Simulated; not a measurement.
# The band structure of 2H-MoS₂ bilayer, 2H (AA') in an electric field

2H-MoS₂ bilayer, 2H (AA'), a = 3.152 Å in the plane. Computed with PBE (a plane-wave cutoff of 420 eV and 18 × 18 × 1 k-points). The field stands at right angles to the layer. Each panel has its zero at its own valence-band top.

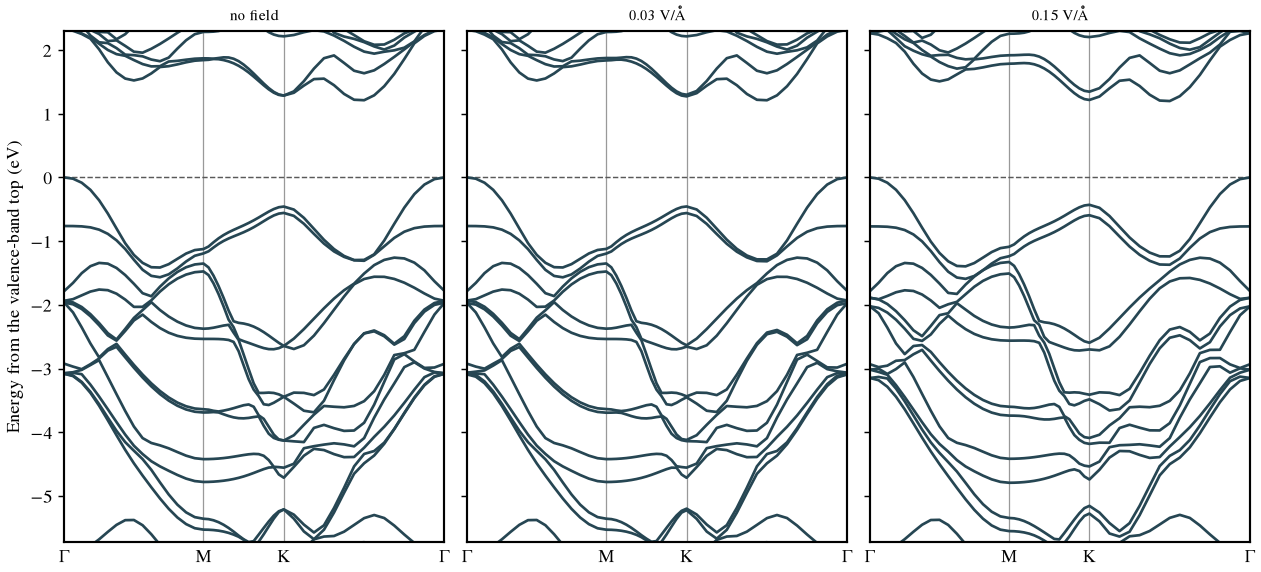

| field | gap on the path (eV) | smallest vertical gap (eV) | valence top | conduction bottom |
| --- | --- | --- | --- | --- |
| no field | 1.21 | 1.74 | Γ | between K and Γ (about 50 % of the way from K) |
| 0.03 V/Å | 1.21 | 1.73 | Γ | between K and Γ (about 50 % of the way from K) |
| 0.15 V/Å | 1.20 | 1.65 | Γ | between K and Γ (about 50 % of the way from K) |

The gap on this path changes by less than 0.02 eV. Gaps from PBE tend to fall short of measured ones, often by a third or more. The run leaves out spin–orbit coupling, which splits some of these bands by up to a few tenths of an eV.

Run times and hardware (PBE-D3(BJ), MoS2, 6 atoms, k-mesh 18×18×1, cutoff 420 eV), all on 4 threads of Arm Neoverse V1, shared host:

| run | wall time |
| --- | --- |
| SCF, bands and DOS | 26 s |
| SCF and bands | 16 s |
| SCF and bands (altered settings) | 56 s |
